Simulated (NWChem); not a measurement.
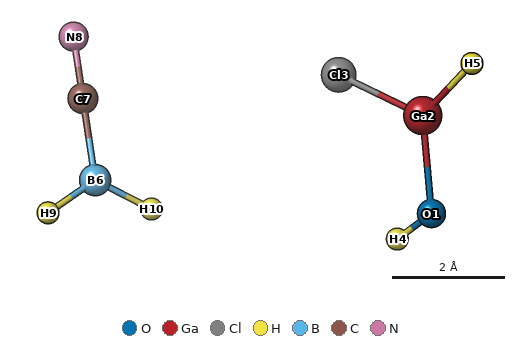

The structure (ball-and-stick view, seen at a tilt; atoms are numbered from 1 in the order of the input). Sticks mark near contacts. Bond lengths as drawn: B–C 1.52 Å, B–H 1.19 Å, Cl–Ga 2.14 Å, C–N 1.15 Å, Ga–H 1.54 Å, Ga–O 1.77 Å and H–O 0.96 Å.

**Single-point calculation, with input and output: CH₄BClGaNO**

- system: CH₄BClGaNO
- method: BLYP/cc-pVDZ, RKS (NWChem 7.3.0)

Input
```
start test
title "CH4BClGaNO BLYP"
memory 2200 mb

geometry units bohr noautosym nocenter noautoz
O     -2.19661765     1.00295324    -0.92332018
Ga     0.86927402     0.42110657     0.29196269
Cl     1.73382372    -3.48061096     0.96924053
H     -3.17908626    -0.50467026    -1.16029184
H      2.77260617     2.56122141     0.82240881
B      0.25983734    -9.18452250    -5.93209597
C      2.64801653   -10.12619193    -4.63668871
N      4.45907335   -10.84009266    -3.65405002
H     -0.07426624    -9.69306670    -8.09432060
H     -1.20857434    -7.96553577    -4.74786130
end

basis spherical bse
O library cc-pVDZ
Ga library cc-pVDZ
Cl library cc-pVDZ
H library cc-pVDZ
B library cc-pVDZ
C library cc-pVDZ
N library cc-pVDZ
end

dft
xc becke88 lyp
grid fine
convergence energy 1e-08
iterations 100
mulliken
print low
end

task dft
```

Hardware: 1 thread of Intel Xeon (Sapphire Rapids), 16 GiB of memory available, shared host.

Command:
```bash
nwchem test.nw > test.out
```

What the program printed
```
Northwest Computational Chemistry Package (NWChem) 7.3.0
             --------------------------------------------------------

           Job information
           ---------------

    nwchem branch   = 7.3.0
    use scalapack   = T
    input           = test.nw
    prefix          = test.
    data base       = ./test.db
    status          = startup
    nproc           =        1

           Memory information
           ------------------

    heap     =     72089594 doubles =      550.0 Mbytes
    stack    =     72089599 doubles =      550.0 Mbytes
    global   =    144179200 doubles =     1100.0 Mbytes (distinct from heap & stack)
    total    =    288358393 doubles =     2200.0 Mbytes
    verify   = yes
    hardfail = no

           Directory information
           ---------------------

  0 permanent = .
  0 scratch   = .

                                NWChem Input Module
                                -------------------

                                  CH4BClGaNO BLYP
                                  ---------------

                             Geometry "geometry" -> ""
                             -------------------------

 Output coordinates in a.u. (scale by  1.000000000 to convert to a.u.)

  No.       Tag          Charge          X              Y              Z
 ---- ---------------- ---------- -------------- -------------- --------------
    1 O                    8.0000    -2.19661765     1.00295324    -0.92332018
    2 Ga                  31.0000     0.86927402     0.42110657     0.29196269
    3 Cl                  17.0000     1.73382372    -3.48061096     0.96924053
    4 H                    1.0000    -3.17908626    -0.50467026    -1.16029184
    5 H                    1.0000     2.77260617     2.56122141     0.82240881
    6 B                    5.0000     0.25983734    -9.18452250    -5.93209597
    7 C                    6.0000     2.64801653   -10.12619193    -4.63668871
    8 N                    7.0000     4.45907335   -10.84009266    -3.65405002
    9 H                    1.0000    -0.07426624    -9.69306670    -8.09432060
   10 H                    1.0000    -1.20857434    -7.96553577    -4.74786130

      Atomic Mass
      -----------

      O                 15.994910
      Ga                68.925700
      Cl                34.968850
      H                  1.007825
      B                 11.009310
      C                 12.000000
      N                 14.003070

 Effective nuclear repulsion energy (a.u.)     407.0923961874

            Nuclear Dipole moment (a.u.)
            ----------------------------
        X                 Y               Z
 ---------------- ---------------- ----------------
    85.5610353200  -236.2549207500   -78.0976562200

            XYZ format geometry
            -------------------
    10
 geometry
 O                    -1.16240009     0.53074004    -0.48860003
 Ga                    0.46000003     0.22284002     0.15450001
 Cl                    0.91750007    -1.84186013     0.51290004
 H                    -1.68230012    -0.26706002    -0.61400004
 H                     1.46720011     1.35534010     0.43520003
 B                     0.13750001    -4.86024035    -3.13913023
 C                     1.40127010    -5.35855039    -2.45363018
 N                     2.35964017    -5.73633041    -1.93364014
 H                    -0.03930000    -5.12935037    -4.28333031
 H                    -0.63955004    -4.21518031    -2.51246018

 ==============================================================================
                                internuclear distances
 ------------------------------------------------------------------------------
       center one      |      center two      | atomic units |       a.u.
 ------------------------------------------------------------------------------
    2 Ga               |   1 O                |     3.34890  |     3.34890
    3 Cl               |   2 Ga               |     4.05334  |     4.05334
    4 H                |   1 O                |     1.81503  |     1.81503
    5 H                |   2 Ga               |     2.91275  |     2.91275
    7 C                |   6 B                |     2.87545  |     2.87545
    8 N                |   7 C                |     2.18063  |     2.18063
    9 H                |   6 B                |     2.24621  |     2.24621
   10 H                |   6 B                |     2.24601  |     2.24601
 ------------------------------------------------------------------------------
                         number of included internuclear distances:          8
 ==============================================================================

 ==============================================================================
                                 internuclear angles
 ------------------------------------------------------------------------------
        center 1       |       center 2       |       center 3       |  degrees
 ------------------------------------------------------------------------------
    2 Ga               |   1 O                |   4 H                |   113.49
    1 O                |   2 Ga               |   3 Cl               |   115.03
    1 O                |   2 Ga               |   5 H                |   122.46
    3 Cl               |   2 Ga               |   5 H                |   122.51
    7 C                |   6 B                |   9 H                |   118.89
    7 C                |   6 B                |  10 H                |   118.89
    9 H                |   6 B                |  10 H                |   122.22
    6 B                |   7 C                |   8 N                |   179.99
 ------------------------------------------------------------------------------
                            number of included internuclear angles:          8
 ==============================================================================

                      Basis "ao basis" -> "" (spherical)
                      -----
  [basis functions not shown]

 Summary of "ao basis" -> "" (spherical)
 ------------------------------------------------------------------------------
       Tag                 Description            Shells   Functions and Types
 ---------------- ------------------------------  ------  ---------------------
 O                          cc-pVDZ                  6       14   3s2p1d
 Ga                         cc-pVDZ                 11       27   5s4p2d
 Cl                         cc-pVDZ                  8       18   4s3p1d
 H                          cc-pVDZ                  3        5   2s1p
 B                          cc-pVDZ                  6       14   3s2p1d
 C                          cc-pVDZ                  6       14   3s2p1d
 N                          cc-pVDZ                  6       14   3s2p1d

                                 NWChem DFT Module
                                 -----------------

                                  CH4BClGaNO BLYP

  Caching 1-el integrals
   Time after variat. SCF:      5.2

     ---------------------------------------------
      Total Density - Mulliken Population Analysis
     ---------------------------------------------

    Atom       Charge   Shell Charges
 -----------   ------   -------------------------------------------------------
    1 O    8     8.89   2.00  0.87  0.90  3.10  2.02  0.00
    2 Ga  31    29.87   2.00  2.00  2.01  0.69  0.31  6.00  6.00  0.55  0.19  9.94  0.18
    3 Cl  17    17.50   2.00  2.01  0.96  0.96  6.00  3.19  2.37  0.01
    4 H    1     0.69   0.54  0.08  0.07
    5 H    1     1.06   0.63  0.42  0.01
    6 B    5     4.68   2.00  0.68  0.42  1.18  0.35  0.04
    7 C    6     5.73   2.00  0.77  0.52  1.71  0.65  0.07
    8 N    7     7.52   2.00  0.87  0.85  2.30  1.46  0.04
    9 H    1     1.04   0.72  0.31  0.01
   10 H    1     1.04   0.72  0.31  0.01
   Time prior to 1st pass:      5.2

           Memory utilization after 1st SCF pass:
           Heap Space remaining (MW):       35.14            35143274
          Stack Space remaining (MW):       72.09            72088708

   convergence    iter        energy       DeltaE   RMS-Dens  Diis-err    time
 ---------------- ----- ----------------- --------- --------- ---------  ------
 d= 0,ls=0.0,diis     1  -2580.2401915809 -2.99D+03  2.27D-02  1.27D+00    14.2
 d= 0,ls=0.5,diis     2  -2577.1883208219  3.05D+00  5.73D-03  1.49D+01    23.0
 d= 0,ls=0.5,diis     3  -2578.2728287607 -1.08D+00  1.59D-02  6.90D+00    31.8
 d= 0,ls=0.5,diis     4  -2580.2655066949 -1.99D+00  2.84D-03  1.02D+00    40.6
 d= 0,ls=0.5,diis     5  -2580.3648841563 -9.94D-02  1.77D-03  2.50D-01    49.4
  Resetting Diis
 d= 0,ls=0.5,diis     6  -2580.3915225717 -2.66D-02  1.08D-03  1.08D-01    58.3
 d= 0,ls=0.5,diis     7  -2580.4034551641 -1.19D-02  1.42D-03  3.15D-02    67.3
 d= 0,ls=0.5,diis     8  -2580.4076276175 -4.17D-03  5.89D-04  2.50D-02    76.4
 d= 0,ls=0.5,diis     9  -2580.4098004235 -2.17D-03  2.87D-04  4.48D-03    85.5
 d= 0,ls=0.5,diis    10  -2580.4103812780 -5.81D-04  1.68D-04  1.08D-03    94.6
 d= 0,ls=0.5,diis    11  -2580.4105861676 -2.05D-04  1.07D-04  1.91D-04   103.7
 d= 0,ls=0.5,diis    12  -2580.4106597725 -7.36D-05  7.16D-05  8.14D-05   112.7
 d= 0,ls=0.5,diis    13  -2580.4106996011 -3.98D-05  5.08D-05  3.33D-05   121.8
 d= 0,ls=0.5,diis    14  -2580.4107212332 -2.16D-05  3.86D-05  2.04D-05   130.9
 d= 0,ls=0.5,diis    15  -2580.4107341877 -1.30D-05  2.93D-05  1.20D-05   140.0
 d= 0,ls=0.5,diis    16  -2580.4107420048 -7.82D-06  2.27D-05  7.51D-06   149.3
 d= 0,ls=0.5,diis    17  -2580.4107467999 -4.80D-06  1.77D-05  4.86D-06   158.8
 d= 0,ls=0.5,diis    18  -2580.4107498176 -3.02D-06  1.39D-05  2.98D-06   167.9
 d= 0,ls=0.5,diis    19  -2580.4107517056 -1.89D-06  1.10D-05  1.86D-06   177.0
 d= 0,ls=0.5,diis    20  -2580.4107529047 -1.20D-06  8.73D-06  1.15D-06   186.2
 d= 0,ls=0.5,diis    21  -2580.4107536626 -7.58D-07  6.96D-06  7.43D-07   195.3
 d= 0,ls=0.5,diis    22  -2580.4107541431 -4.81D-07  5.55D-06  5.09D-07   204.4
 d= 0,ls=0.5,diis    23  -2580.4107544563 -3.13D-07  4.44D-06  3.14D-07   213.5
 d= 0,ls=0.5,diis    24  -2580.4107546567 -2.00D-07  3.56D-06  1.96D-07   222.9
 d= 0,ls=0.5,diis    25  -2580.4107547856 -1.29D-07  2.85D-06  1.23D-07   232.3
 d= 0,ls=0.5,diis    26  -2580.4107548683 -8.27D-08  2.29D-06  7.83D-08   241.5
 d= 0,ls=0.5,diis    27  -2580.4107549215 -5.32D-08  1.84D-06  5.07D-08   250.8
 d= 0,ls=0.5,diis    28  -2580.4107549559 -3.44D-08  1.48D-06  3.36D-08   260.1
 d= 0,ls=0.5,diis    29  -2580.4107549783 -2.23D-08  1.19D-06  2.15D-08   269.7
 d= 0,ls=0.5,diis    30  -2580.4107549926 -1.44D-08  9.57D-07  1.38D-08   279.0
 d= 0,ls=0.5,diis    31  -2580.4107550020 -9.38D-09  7.70D-07  8.76D-09   288.4

         Total DFT energy =    -2580.410755008096
      One electron energy =    -4393.706719616081
           Coulomb energy =     1535.898524927801
    Exchange-Corr. energy =     -129.694956507230
 Nuclear repulsion energy =      407.092396187415

 Numeric. integr. density =       78.000003120571

     Total iterative time =    292.8s

     ---------------------------------------------
      Total Density - Mulliken Population Analysis
     ---------------------------------------------

    Atom       Charge   Shell Charges
 -----------   ------   -------------------------------------------------------
    1 O    8     8.32   2.01  0.84  0.88  2.84  1.74  0.01
    2 Ga  31    30.57   2.00  2.00  2.01  0.88  0.18  6.00  6.00  0.96  0.33  9.88  0.33
    3 Cl  17    17.22   2.00  2.03  0.97  0.91  6.01  3.07  2.21  0.01
    4 H    1     0.84   0.69  0.08  0.08
    5 H    1     1.05   0.70  0.34  0.01
    6 B    5     4.93   2.02  0.62  0.35  1.51  0.37  0.05
    7 C    6     5.99   2.02  0.71  0.42  2.04  0.76  0.05
    8 N    7     7.07   2.01  0.84  0.76  2.22  1.21  0.04
    9 H    1     1.01   0.75  0.24  0.01
   10 H    1     1.01   0.75  0.24  0.01

     -------------------------------------------
      Total Density - Lowdin Population Analysis
     -------------------------------------------

    Atom       Charge   Shell Charges
 -----------   ------   -------------------------------------------------------
    1 O    8     8.08   1.91  0.82  0.69  2.67  1.97  0.02
    2 Ga  31    30.94   2.00  1.99  1.84  0.73  0.39  6.00  5.91  1.01  0.57  9.76  0.74
    3 Cl  17    16.98   2.00  1.79  1.05  0.89  5.97  2.93  2.33  0.02
    4 H    1     0.94   0.56  0.18  0.21
    5 H    1     1.06   0.58  0.45  0.04
    6 B    5     5.02   1.87  0.55  0.37  1.36  0.67  0.19
    7 C    6     6.04   1.87  0.63  0.43  1.83  1.12  0.17
    8 N    7     6.93   1.89  0.80  0.68  2.06  1.43  0.07
    9 H    1     1.01   0.62  0.34  0.04
   10 H    1     1.01   0.62  0.34  0.04

 Task  times  cpu:      298.0s     wall:      298.0s
 Total times  cpu:      298.0s     wall:      298.0s
```

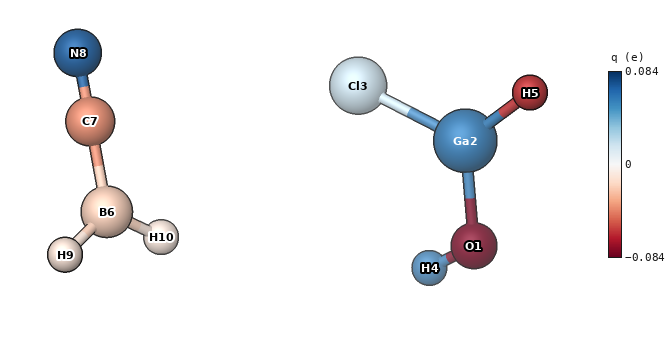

Löwdin charges, as the colour of each atom (ball-and-stick view, seen on its broad side; atoms are numbered from 1 in the order of the input). By element: O −0.08, Ga +0.06, Cl +0.02, H −0.06 to +0.06, B −0.02, C −0.04 and N +0.07 e.

Summary

```tsv
quantity	value
outcome	converged
total energy	−2580.410755 hartree
wall time	5 min
peak memory	0.12 GiB
```
